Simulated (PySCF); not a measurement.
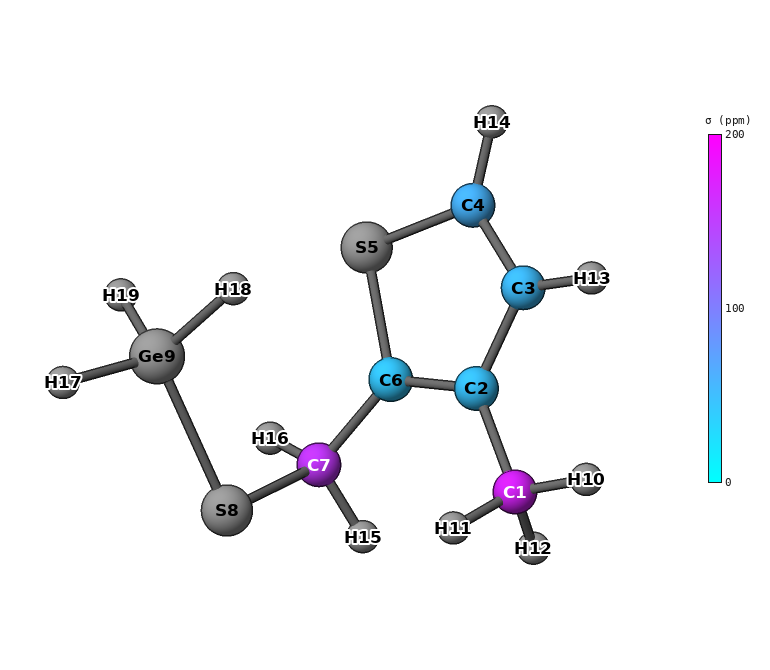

Atoms are coloured by their isotropic NMR shieldings (C only, the others grey). The geometry was computed by an optimisation with GFN2-xTB. No frequency run is at hand to confirm it as a minimum. Method: GIAO PBE0/pcSseg-1 NMR shielding, non-relativistic, gas phase (PySCF 2.14.0).

Give the isotropic NMR shieldings of the C atoms atom by atom.

| atom | σ (ppm) |
| --- | --- |
| C1 | 171.2 |
| C2 | 45.3 |
| C3 | 50.5 |
| C4 | 57.3 |
| C6 | 42.8 |
| C7 | 154.7 |

The geometry is semi-empirical. Around Ge such bond lengths and angles can be off by a tenth of an ångström or more and by several degrees, and values that hang on the shape move with them.

Run time: the PBE0/pcSseg-1 NMR shielding run behind this (19 atoms in its input) took 59 s of wall time on one thread of Arm Neoverse V1, with a peak memory of 1.2 GiB. The host was shared with other jobs, which can slow a run.
